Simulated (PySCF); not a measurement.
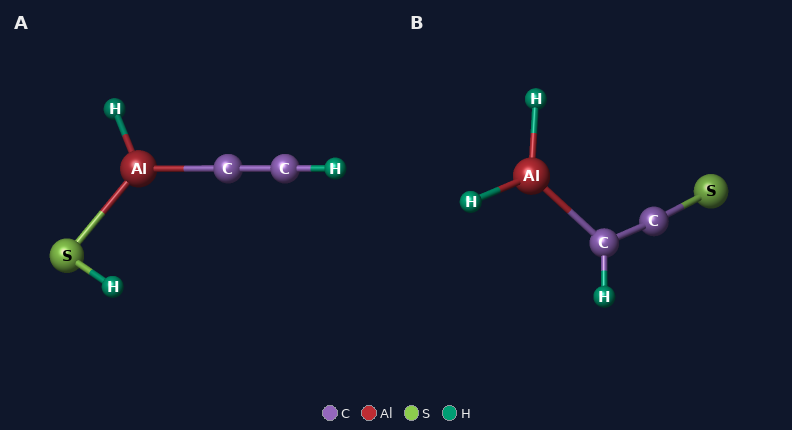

2 stationary structures of one formula. Geometries: PBE0-D4/def2-TZVP. Electronic energies: RHF-CCSD(T) (frozen core)/def2-TZVPP (PySCF 2.14.0), without zero-point energy. No frequency run is at hand to confirm each as a minimum. Each is one conformer, not always the lowest.

> Which structure is the most stable?

A is lowest (Cs); B lies 1.040 eV above it (Cs).

Give E(B) − E(A) in eV at these levels too: r2SCAN-D4/def2-TZVPP; PBE-D4/def2-TZVPP; PBE0-D4/def2-TZVPP; PBE0-D4/def2-TZVP; B3LYP-D4/def2-TZVPP; ωB97M-V/def2-TZVPP; RHF-CCSD(T) (frozen core)/def2-TZVPP.

```tsv
level	E(B) − E(A) (eV)
r2SCAN-D4/def2-TZVPP	+0.702
PBE-D4/def2-TZVPP	+0.595
PBE0-D4/def2-TZVPP	+0.760
PBE0-D4/def2-TZVP	+0.747
B3LYP-D4/def2-TZVPP	+0.774
ωB97M-V/def2-TZVPP	+0.971
RHF-CCSD(T) (frozen core)/def2-TZVPP	+1.040
```

Timing: 14 timed runs behind this (inputs of 7 atoms) took 8.1 s to 4.9 min of wall time each (median 19 s), on 2 threads of Intel Xeon 6975P-C or Intel Xeon at 2.6 GHz. The hosts were shared with other jobs.
